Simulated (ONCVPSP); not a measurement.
ONCVPSP 4.0.1 input (lines: element, Z, core and valence counts, functional; n l f; lmax; l rc ep ncon nbas qcut; lloc lpopt rc5 dvloc0; l nproj debl; icmod fcfact rcfact), PBE, scalar-relativistic:

```
  Au 79.00   12    2        4      upf
    1    0    2.00
    2    0    2.00
    2    1    6.00
    3    0    2.00
    3    1    6.00
    3    2   10.00
    4    0    2.00
    4    1    6.00
    4    2   10.00
    4    3   14.00
    5    0    2.00
    5    1    6.00
    5    2   10.00
    6    0    0.75
    2
    0    2.40    0.00    3    6    2.20
    1    2.20    0.30    4    7    3.30
    2    2.15    0.00    3    7    7.00
    4    3    1.80    3.00
    0    2    1.40
    1    2    1.60
    2    2    2.95
    3    2.00    1.80
```

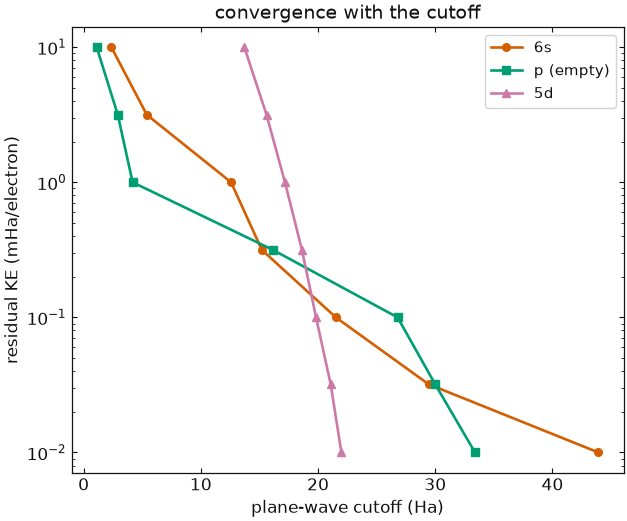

Residual kinetic energy of the pseudo-waves (the first of each channel, and further valence shells) beyond the plane-wave cutoff, as the generator prints it.

Read the cutoffs for an error of 1 mHa per electron.

5d: 17 Ha; 6s: 13 Ha; p (empty): 4.2 Ha.

Which wave is the hardest at 1 mHa per electron, and which settings govern it?

5d, with rc = 2.15 bohr and qcut = 7 1/bohr. The optimisation minimises, but can't always remove, the kinetic energy above qcut²/2 = 24.5 Ha, and a larger rc would as a rule soften the wave at some cost in transferability.

Which cutoffs does the potential need for its occupied states?

17 Ha for 1 mHa and 22 Ha for 0.1 mHa per electron. The first is set by 5d.

Cost: the ONCVPSP run behind this took 3.1 s of wall time on one thread (processor not recorded).
